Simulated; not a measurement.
# Geometry relaxation of Ta2NF2 (part 1 of 2)

The run: geometry relaxation of Ta2NF2 (slab, 10 atoms in the cell). Method and program: DFT PBE+D3(BJ), scalar-relativistic, plane waves, PAW.

The run did not end well. The input holds or restrains some coordinates. Forces given for the steps count only the free coordinates. It belongs to a series of runs on one base structure; here: bilayer, upper layer turned by 180 degrees and shifted by (0.5, 0). Figures and captions count atoms from 1; the log counts them from 0 in places.

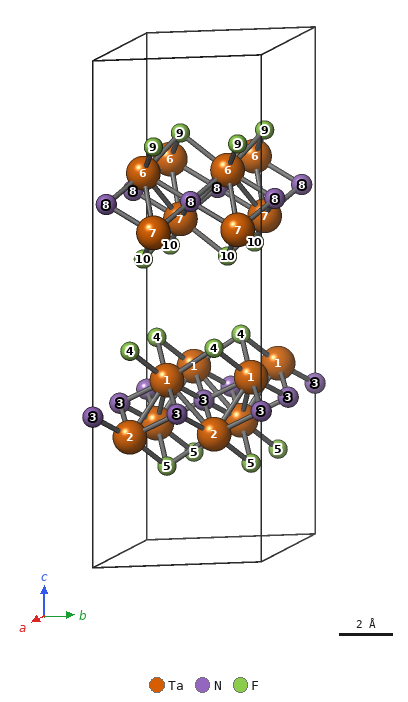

**Figure 1.** The structure as given in the input (ball-and-stick view of the 2 × 2 repeat of the cell, with the vacuum cut short, seen slightly off an axis; atoms are numbered from 1 in the order of the input). An atom can appear more than once, as a periodic image. Near neighbours in the periodic cell (some may lie outside the picture): Ta has 3 F at 2.32 Å, 3 N at 2.14 Å and 3 Ta at 2.75 Å; N has 6 Ta at 2.14 Å; F has 3 Ta at 2.32 Å.

Input file
```yaml
crystal:
  lattice:
    - [3.2803896179, 0.0, 0.0]
    - [-1.640194809, 2.8409007434, 0.0]
    - [0.0, 0.0, 51.2556832218]
  atoms:
    - { symbol: Ta, position: [0.3333333333, 0.6666666667, 0.4417209291] }
    - { symbol: Ta, position: [0.6666666667, 0.3333333333, 0.4029027242] }
    - { symbol: "N", position: [0.0, 0.0, 0.4223118267] }
    - { symbol: F, position: [0.6666666667, 0.3333333333, 0.4678084478] }
    - { symbol: F, position: [0.3333333333, 0.6666666667, 0.3768152055] }
    - { symbol: Ta, position: [0.1666666667, 0.3333333333, 0.5970972758] }
    - { symbol: Ta, position: [0.8333333333, 0.6666666667, 0.5582790709] }
    - { symbol: "N", position: [0.5, 0.0, 0.5776881733] }
    - { symbol: F, position: [0.8333333333, 0.6666666667, 0.6231847945] }
    - { symbol: F, position: [0.1666666667, 0.3333333333, 0.5321915522] }
  periodic: [true, true, false]
basis:
  ecutwfc: 420
kpoints:
  mp_grid: { grid: [12, 12, 1] }
  band_path:
    path:
      - [0, 0, 0]
      - [0.5, 0, 0]
      - [0.3333333333333, 0.3333333333333, 0]
      - [0, 0, 0]
    npoints: 8
hamiltonian:
  xc: pbe
  dispersion: d3bj
scf:
  occupations: { method: gaussian, width: 0.1 }
output:
  forces: true
  stress: true
  eigenvalues: true
  write_density: true
  write_potential: true
  elf: true
  volumetric_format: npy
relax:
  adjacent_minimum: "off"
  f_tol: 0.01
  max_steps: 50
  constraints: [{ sites: [0, 5], fix: xy }]
```

Launch command:
```bash
dft run input.yaml --threads 2 --pin off --max-ram 6144MiB --backend cpu --events-out ev --progress --plain --runs-dir out
```

Log
```
Warning: crystal.symmetry: narrowed to the stabiliser of the relax constraints — unitary ops 4 → 2; lowered at sites 0, 1, 5, 6 (the operations that carried what is held of a site onto what its image site leaves free; the constrained walk keeps no symmetry that its constraints do not admit)
Warning: output.stress: scf.convergence.dr2_threshold = 1e-7 eV (the SCF's general default) is looser than the 1e-9 eV advised for a printed stress (1e-10 eV for each atom of the cell: 10). What an SCF threshold leaves in a stress goes as its square root, and in the free energy as the threshold itself, and one threshold admits the most on a small cell: of the crystals measured, under no hybrid functional and no lock of the moments, on runs that ended without the residual-converged pass, on stresses that held no estimate of that error, the worst erred by over 100 MPa in a component at 1e-7 eV an atom and by under 5 at 1e-10. Every solve of this run answers to scf.convergence.dr2_threshold, and the tensor of one is reported: a single SCF on the reported geometry and on this run's grids (its basis.xc_grid and basis.ecutrho_ratio typed), with scf.convergence.dr2_threshold at 1e-9 eV or tighter, prints it and tightens no other solve. Else set scf.convergence.dr2_threshold to 1e-9 eV or tighter. The threshold is an SCF's pass mark: one that does not reach it within its budget of iterations ends unconverged, or closes short of it on a stop that the run arms, and scf.convergence.dr2_threshold's page says what that costs each kind of run
Engine: dft, aarch64-unknown-linux-gnu
Pseudopotentials: kind: paw
Pseudopotential: Ta, paw, valence charge 13, recommended cutoff 420 eV (normal), Ta.paw
Pseudopotential: N, paw, valence charge 5, recommended cutoff 420 eV (normal), N.paw
Pseudopotential: F, paw, valence charge 7, recommended cutoff 420 eV (normal), F.paw
Functional definition: PBE
  parameter kappa = 0.804
  parameter beta = 0.06672455060314922
  exchange = pbe_x(kappa = kappa, mu = beta*pi^2/3)
  correlation = pbe_c(beta = beta)
Crystal: 10 atoms, lattice volume = 477.665 Å³
Basis set: ecut = 420 eV, 9507 PW (Γ), exchange–correlation on 48×48×720 points (8 copies of the dense FFT grid, shifted against one another)
Bands: 55, of which v1, the nominal top of the filled ones, is band 45 counted from 1 (44 counted from 0)
Symmetry: 2 space group operations
k-points: 43 of 144 (time reversal used)
Non-local potential: Ta, projectors of the file, l = 0: 3, l = 1: 2, l = 2: 2, l = 3: 1
Non-local potential: N, projectors of the file, l = 0: 2, l = 1: 2, l = 2: 1
Non-local potential: F, projectors of the file, l = 0: 2, l = 1: 2, l = 2: 1
PAW form: soft (Blöchl's): semilocal exchange-correlation on the pseudo side does not see the compensation charge
PAW one-centre angular grid: Ta, 590 points (default); XC on 64 Gauss nodes
PAW one-centre angular grid: N, 110 points (default); XC on 64 Gauss nodes
PAW one-centre angular grid: F, 110 points (default); XC on 64 Gauss nodes
Initial density: superposition of atomic densities (neutral atoms: chi_scale 0, normalization atom), corrected by the library's trained network
Initial wavefunctions: pseudopotential atomic-orbital guess
Functional: x = pbe(κ = 0.804, μ = 0.2195149727645171), c = pbe(β = 0.06672455060314922)
SCF iter   1: F=—  HF=-43736.693492 eV  |F-HF|=—  |Δ(HF+E_count)|=         —  Δρ=5.30e-3  dr2=1.66e-1  ethr=1.77e-3  ⟨swp⟩=12.0  Hψ=15716  notcnv=0  defer=3
preconditioner: auto → LDOS  [insulator: Δε(μ)=0.150 eV  Ē_g=9.081 eV  σ=0.100 eV  W_gap=0.56  n_scr=32 (ndim 8)  ℏωp=12.0 eV  f_vac=0.724  D(μ)=3.47/eV (n_scr^D=18)  ε∞_Penn≈2.8  β→1.0]
SCF iter   2: F=—  HF=-43736.674349 eV  |F-HF|=—  |Δ(HF+E_count)|=   1.91e-2  Δρ=2.17e-3  dr2=4.14e-2  ethr=1.85e-4  ⟨swp⟩=4.2  Hψ=6478  notcnv=0  defer=101
SCF iter   3: F=—  HF=-43736.669285 eV  |F-HF|=—  |Δ(HF+E_count)|=   5.06e-3  Δρ=6.74e-4  dr2=4.44e-3  ethr=4.60e-5  ⟨swp⟩=3.7  Hψ=5383  notcnv=0  defer=101
SCF iter   4: F=—  HF=-43736.668872 eV  |F-HF|=—  |Δ(HF+E_count)|=   4.13e-4  Δρ=1.86e-4  dr2=1.45e-4  ethr=4.93e-6  ⟨swp⟩=3.3  Hψ=4967  notcnv=0  defer=101
SCF iter   5: F=—  HF=-43736.668702 eV  |F-HF|=—  |Δ(HF+E_count)|=   1.70e-4  Δρ=5.94e-5  dr2=1.09e-5  ethr=1.61e-7  ⟨swp⟩=3.7  Hψ=5410  notcnv=0  defer=97
iter 6 did not close the SCF: its close was put off until two iterations running show no level that it waits for move by more than its bar (scf_convergence_deferred on its scf_iter line)
SCF iter   6: F=-43736.668708 eV  HF=-43736.668706 eV  |F-HF|=1.25e-6  |Δ(HF+E_count)|=   4.65e-6  Δρ=1.27e-5  dr2=5.19e-7  ethr=2.78e-9  ⟨swp⟩=34.7  Hψ=37864  notcnv=0
SCF iter   7: F=-43736.668708 eV  HF=-43736.668708 eV  |F-HF|=1.20e-7  |Δ(HF+E_count)|=   1.28e-6  Δρ=3.74e-6  dr2=8.38e-8  ethr=5.77e-10  ⟨swp⟩=15.8  Hψ=26930  notcnv=0
SCF 1 converged in 7 iterations: F = -43736.668708 eV  dr2 = 8.38e-8
  greatest PAW one-centre occupation: 0.999 electrons in one spin orbital (limit 2), on the Ta atom at site 1 (counted from 0), in its partial waves of l = 0
relax step   1: F+E_penalty+E_count = -43736.66870775 eV  Δ(F+E_penalty+E_count) = +0.000e0 eV  max|allowed force component| = 5.905e-2 eV/Å  Δτ_max = 0.0000 Å  (7 SCF iters, dr2 threshold 2.50e-6 eV, accepted)
Initial density: handed on by an earlier stage of this run
Initial wavefunctions: those handed on with the density
SCF iter   1: F=—  HF=-43737.225586 eV  |F-HF|=—  |Δ(HF+E_count)|=         —  Δρ=2.18e-2  dr2=7.37e0  ethr=3.10e-3  ⟨swp⟩=7.9  Hψ=10078  notcnv=0  defer=56
preconditioner: auto → LDOS  [metal: Δε(μ)=0.129 eV  Ē_g=9.180 eV  σ=0.100 eV  W_gap=0.49  n_scr=32 (ndim 8)  ℏωp=12.0 eV  f_vac=0.724  D(μ)=3.45/eV (n_scr^D=18)  β→1.0]
SCF iter   2: F=—  HF=-43736.938786 eV  |F-HF|=—  |Δ(HF+E_count)|=   2.87e-1  Δρ=1.15e-2  dr2=3.82e0  ethr=3.10e-3  ⟨swp⟩=4.4  Hψ=4706  notcnv=0  defer=97
SCF iter   3: F=—  HF=-43736.716852 eV  |F-HF|=—  |Δ(HF+E_count)|=   2.22e-1  Δρ=3.51e-3  dr2=2.71e-1  ethr=3.10e-3  ⟨swp⟩=4.1  Hψ=4731  notcnv=0  defer=97
SCF iter   4: F=—  HF=-43736.710961 eV  |F-HF|=—  |Δ(HF+E_count)|=   5.89e-3  Δρ=1.21e-3  dr2=1.57e-2  ethr=3.02e-4  ⟨swp⟩=2.2  Hψ=3945  notcnv=0  defer=97
SCF iter   5: F=—  HF=-43736.710420 eV  |F-HF|=—  |Δ(HF+E_count)|=   5.41e-4  Δρ=2.75e-4  dr2=5.58e-4  ethr=1.75e-5  ⟨swp⟩=3.2  Hψ=4574  notcnv=0  defer=97
SCF iter   6: F=—  HF=-43736.710620 eV  |F-HF|=—  |Δ(HF+E_count)|=   1.99e-4  Δρ=1.54e-4  dr2=7.62e-5  ethr=6.20e-7  ⟨swp⟩=3.3  Hψ=5315  notcnv=0  defer=97
SCF iter   7: F=—  HF=-43736.710383 eV  |F-HF|=—  |Δ(HF+E_count)|=   2.37e-4  Δρ=2.55e-5  dr2=2.82e-6  ethr=8.47e-8  ⟨swp⟩=3.1  Hψ=4687  notcnv=0  defer=97
SCF iter   8: F=—  HF=-43736.710385 eV  |F-HF|=—  |Δ(HF+E_count)|=   1.90e-6  Δρ=7.77e-6  dr2=6.09e-7  ethr=3.13e-9  ⟨swp⟩=3.6  Hψ=5560  notcnv=0  defer=97
iter 9 did not close the SCF: its close was put off until two iterations running show no level that it waits for move by more than its bar (scf_convergence_deferred on its scf_iter line)
SCF iter   9: F=-43736.710385 eV  HF=-43736.710385 eV  |F-HF|=5.87e-8  |Δ(HF+E_count)|=   1.24e-7  Δρ=2.27e-6  dr2=3.81e-8  ethr=2.42e-10  ⟨swp⟩=31.9  Hψ=30900  notcnv=0
iter 10 did not close the SCF: its close was put off until two iterations running show no level that it waits for move by more than its bar (scf_convergence_deferred on its scf_iter line)
SCF iter  10: F=-43736.710385 eV  HF=-43736.710385 eV  |F-HF|=1.27e-8  |Δ(HF+E_count)|=   7.51e-8  Δρ=5.19e-7  dr2=7.85e-10  ethr=4.23e-11  ⟨swp⟩=12.4  Hψ=22323  notcnv=0
SCF iter  11: F=-43736.710385 eV  HF=-43736.710385 eV  |F-HF|=5.82e-11  |Δ(HF+E_count)|=   1.29e-8  Δρ=1.80e-7  dr2=1.84e-10  ethr=1.00e-12  ⟨swp⟩=11.1  Hψ=20762  notcnv=0
SCF 2 converged in 11 iterations: F = -43736.710385 eV  dr2 = 1.84e-10
relax step   2: F+E_penalty+E_count = -43736.71038473 eV  Δ(F+E_penalty+E_count) = -4.168e-2 eV  max|allowed force component| = 6.727e-2 eV/Å  Δτ_max = 0.1985 Å  (11 SCF iters, dr2 threshold 2.18e-7 eV, accepted)
SCF iter   1: F=—  HF=-43737.242484 eV  |F-HF|=—  |Δ(HF+E_count)|=         —  Δρ=2.13e-2  dr2=6.96e0  ethr=3.10e-3  ⟨swp⟩=7.8  Hψ=10088  notcnv=0  defer=55
preconditioner: auto → LDOS  [insulator: Δε(μ)=0.127 eV  Ē_g=9.194 eV  σ=0.100 eV  W_gap=0.51  n_scr=32 (ndim 8)  ℏωp=12.0 eV  f_vac=0.727  D(μ)=3.54/eV (n_scr^D=18)  ε∞_Penn≈2.7  β→1.0]
SCF iter   2: F=—  HF=-43736.945371 eV  |F-HF|=—  |Δ(HF+E_count)|=   2.97e-1  Δρ=1.10e-2  dr2=3.15e0  ethr=3.10e-3  ⟨swp⟩=4.3  Hψ=4683  notcnv=0  defer=97
SCF iter   3: F=—  HF=-43736.757174 eV  |F-HF|=—  |Δ(HF+E_count)|=   1.88e-1  Δρ=3.50e-3  dr2=2.49e-1  ethr=3.10e-3  ⟨swp⟩=3.8  Hψ=4642  notcnv=0  defer=97
SCF iter   4: F=—  HF=-43736.750463 eV  |F-HF|=—  |Δ(HF+E_count)|=   6.71e-3  Δρ=1.12e-3  dr2=1.55e-2  ethr=2.76e-4  ⟨swp⟩=2.3  Hψ=3933  notcnv=0  defer=97
SCF iter   5: F=—  HF=-43736.750245 eV  |F-HF|=—  |Δ(HF+E_count)|=   2.18e-4  Δρ=2.41e-4  dr2=3.79e-4  ethr=1.72e-5  ⟨swp⟩=3.3  Hψ=4699  notcnv=0  defer=97
SCF iter   6: F=—  HF=-43736.750440 eV  |F-HF|=—  |Δ(HF+E_count)|=   1.96e-4  Δρ=1.31e-4  dr2=6.71e-5  ethr=4.21e-7  ⟨swp⟩=3.3  Hψ=5466  notcnv=0  defer=97
SCF iter   7: F=—  HF=-43736.750236 eV  |F-HF|=—  |Δ(HF+E_count)|=   2.04e-4  Δρ=2.07e-5  dr2=1.83e-6  ethr=7.46e-8  ⟨swp⟩=3.0  Hψ=4430  notcnv=0  defer=97
SCF iter   8: F=—  HF=-43736.750238 eV  |F-HF|=—  |Δ(HF+E_count)|=   1.76e-6  Δρ=6.49e-6  dr2=3.29e-7  ethr=3.14e-10  ⟨swp⟩=34.0  Hψ=34090  notcnv=0
iter 9 did not close the SCF: its close was put off until two iterations running show no level that it waits for move by more than its bar (scf_convergence_deferred on its scf_iter line)
SCF iter   9: F=-43736.750238 eV  HF=-43736.750238 eV  |F-HF|=7.22e-8  |Δ(HF+E_count)|=   1.65e-7  Δρ=2.18e-6  dr2=4.73e-8  ethr=3.14e-10  ⟨swp⟩=16.5  Hψ=24048  notcnv=0
SCF iter  10: F=-43736.750238 eV  HF=-43736.750238 eV  |F-HF|=2.28e-8  |Δ(HF+E_count)|=   8.76e-8  Δρ=3.92e-7  dr2=5.66e-10  ethr=5.26e-11  ⟨swp⟩=12.4  Hψ=22258  notcnv=0
SCF 3 converged in 10 iterations: F = -43736.750238 eV  dr2 = 5.66e-10
  greatest PAW one-centre occupation: 0.999 electrons in one spin orbital (limit 2), on the Ta atom at site 5 (counted from 0), in its partial waves of l = 0
relax step   3: F+E_penalty+E_count = -43736.75023819 eV  Δ(F+E_penalty+E_count) = -3.985e-2 eV  max|allowed force component| = 9.550e-2 eV/Å  Δτ_max = 0.1950 Å  (10 SCF iters, dr2 threshold 2.83e-7 eV, accepted)
SCF iter   1: F=—  HF=-43737.240541 eV  |F-HF|=—  |Δ(HF+E_count)|=         —  Δρ=2.11e-2  dr2=6.94e0  ethr=3.10e-3  ⟨swp⟩=7.7  Hψ=9898  notcnv=0  defer=57
preconditioner: auto → LDOS  [metal: Δε(μ)=0.106 eV  Ē_g=9.201 eV  σ=0.100 eV  W_gap=0.44  n_scr=32 (ndim 8)  ℏωp=12.0 eV  f_vac=0.734  D(μ)=3.47/eV (n_scr^D=18)  β→1.0]
SCF iter   2: F=—  HF=-43736.975057 eV  |F-HF|=—  |Δ(HF+E_count)|=   2.65e-1  Δρ=1.12e-2  dr2=3.65e0  ethr=3.10e-3  ⟨swp⟩=4.4  Hψ=4712  notcnv=0  defer=97
SCF iter   3: F=—  HF=-43736.767335 eV  |F-HF|=—  |Δ(HF+E_count)|=   2.08e-1  Δρ=3.57e-3  dr2=2.86e-1  ethr=3.10e-3  ⟨swp⟩=4.0  Hψ=4626  notcnv=0  defer=97
SCF iter   4: F=—  HF=-43736.758753 eV  |F-HF|=—  |Δ(HF+E_count)|=   8.58e-3  Δρ=1.19e-3  dr2=1.75e-2  ethr=3.18e-4  ⟨swp⟩=2.3  Hψ=3901  notcnv=0  defer=99
```

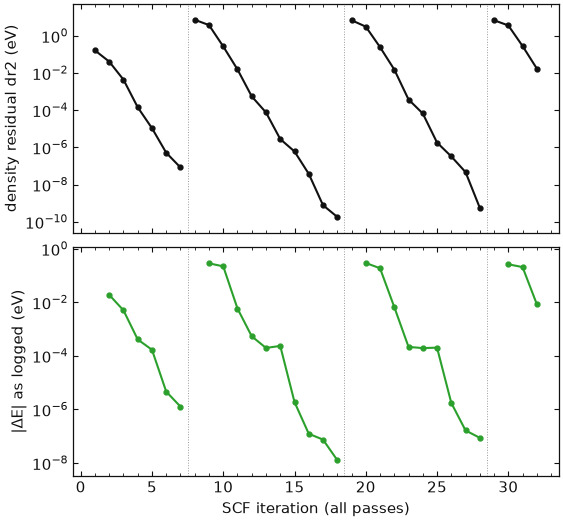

**Figure 2.** Convergence of the self-consistent field: density residual dr2 and size of the energy change against the SCF iteration. Dotted lines part the SCF passes that the log prints in full.

Cost: the PBE+D3(BJ) relaxation behind this (10 atoms in its input) was stopped at its time limit after 11 min of wall time on 2 threads of Arm Neoverse N1, with a peak memory of 1.4 GiB. The host was shared, and the program was a development build.
